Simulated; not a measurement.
# Band structure of arsenene bilayer

Arsenene bilayer, a = 3.569 Å in the plane. The bands below were taken from a PBE calculation by the program (a plane-wave cutoff of 420 eV and 18 × 18 × 1 k-points). Zero is the top of the valence band.

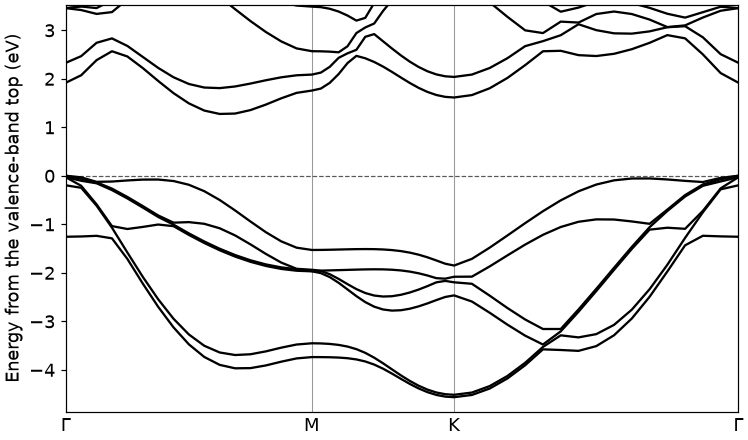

**Where on the path is the highest filled state?** At Γ.

**Where does the lowest empty state lie?** Between M and Γ (about 37 % of the way from M).

**Is the gap on this path direct, and how large is it?** Indirect, 1.27 eV; the smallest vertical gap is 1.66 eV.

PBE as a rule gives too small a gap, so the measured one is probably larger. Spin–orbit coupling isn't included.

Measured cost: 15 s on 4 threads of Intel Xeon at 2.70GHz, shared host (SCF, bands and DOS, PBE-D3(BJ), As, 4 atoms, k-mesh 18×18×1, cutoff 420 eV).
